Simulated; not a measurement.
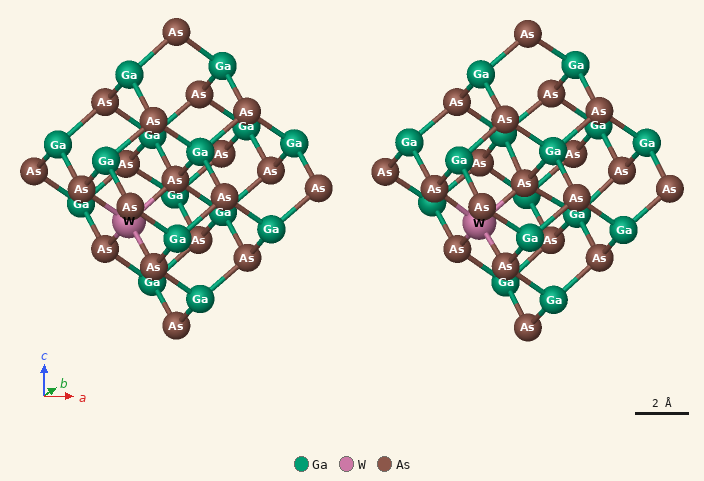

Two geometries of a defect cell of composition Ga31WAs32 (cell charge +3), drawn at one scale. One is the start of a relaxation, the other its converged end. Style: ball-and-stick. Shown: the atoms within 5.8 Å of the atom that moves most (axes of the cell of the calculation (origin shifted)), slightly off an axis.

Computed with an electronic-structure code, DFT, PBEsol, PAW, plane waves. Settings: plane-wave cutoff 420 eV; k-point mesh 1 × 1 × 1; mesh shifted by (0.25, 0.25, 0.25); no spin polarisation; atoms relaxed in a fixed cell; force threshold 0.03 eV/Å; at most 80 steps.

### Which one is relaxed?

The right one is the relaxed one. The largest move is that of an As atom, 0.17 Å along [−2 −2 −3]. Largest moves by element: As 0.17 Å, Ga 0.12 Å, W 0.11 Å. The cell stays as it was. Near-neighbour distances that change, for instance: As–Ga 2.430 → 2.613 Å, As–Ga 2.455 → 2.613 Å, As–Ga 2.480 → 2.614 Å, As–Ga 2.425 → 2.516 Å. Bond angles that change, for instance: As–W–As 107.2° → 111.9°, Ga–As–Ga 110.2° → 105.6°, Ga–As–W 108.5° → 113.2°. The energy falls by 0.852 eV per cell of the calculation in 5 geometry steps. The largest force component goes from 1.1 to 0.029 eV/Å.

Limits of the set-up: the cell is charged, on a uniform background, and energies carry no finite-size correction.

The PBEsol relaxation behind this (64 atoms in its input) took 5.6 s of wall time on one NVIDIA GB200 GPU, with 8 threads of Arm Neoverse V2. Launch command: `dft run in.yaml --threads 8 --pin off --max-ram 118750MiB --runs-dir r --events-out ev --progress --plain --backend cuda --devices 0, --max-vram 170GiB`. The host was shared, so the time is rough. The program was a development build.
